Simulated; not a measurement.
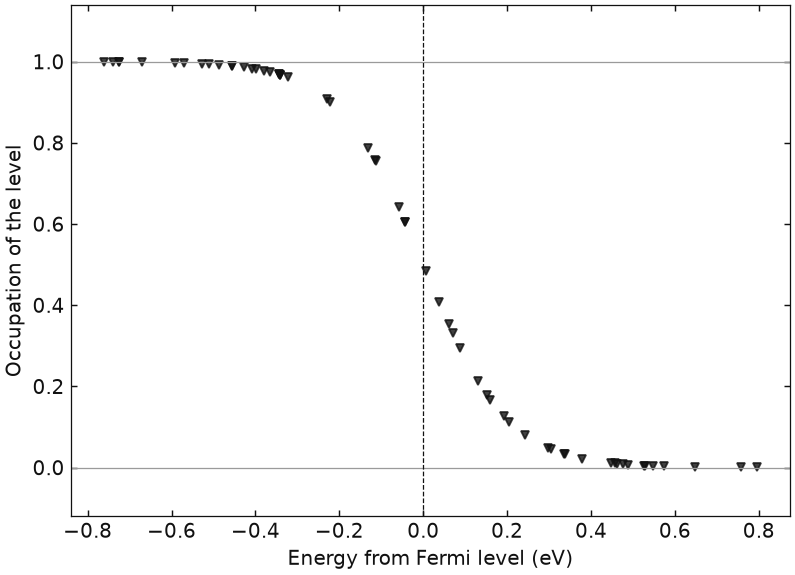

Occupations of the one-electron levels of the k mesh against their energy, from a run on Os, space group Pm-3m (No. 221), 1 atom in the cell, with the program.

Q: Name the smearing function and its width.

A: Fermi-Dirac smearing with a width of 0.1 eV. The occupations stay between 0 and 1 and have long exponential tails; the slope at the Fermi level is 1/(4 × width).

Run time: the run behind this took 5 s of wall time on one thread of Arm Neoverse V1. The host was shared with other jobs. The program was a development build.
